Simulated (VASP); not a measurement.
# States at the surface and inside: Ir(111)

A slab of 7 layers with Ir(111) faces. A PBE calculation by VASP (a plane-wave cutoff of 320 eV and 15 × 15 × 1 k-points). The map gives each layer's density of states an atom. Energies come in steps of 0.2 eV.

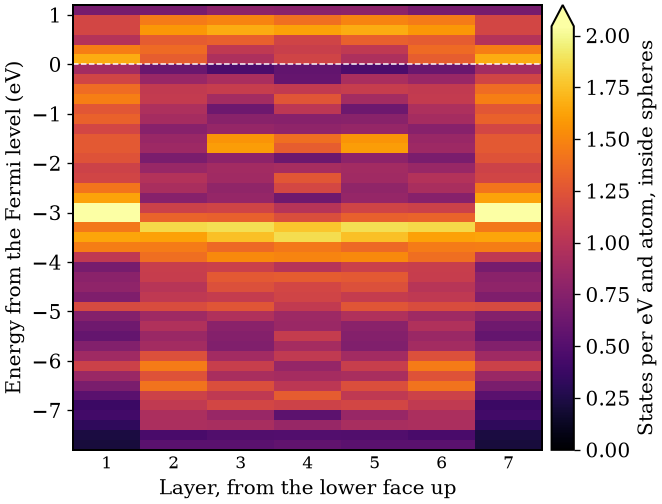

On average between −2 and 0 eV the outermost layers have 1.2 states per eV and atom, the middle layer 0.94. Between −4 and −2 eV the outermost layers have 1.5 states per eV and atom on average, the middle layer 1.3. Spin–orbit coupling is left out.

Measured cost: 31 s on 4 MPI ranks of Intel Xeon 6975P-C (Granite Rapids), shared host (VASP, SCF, PBE, Ir, 7 atoms, k-mesh 15×15×1, cutoff 320 eV).
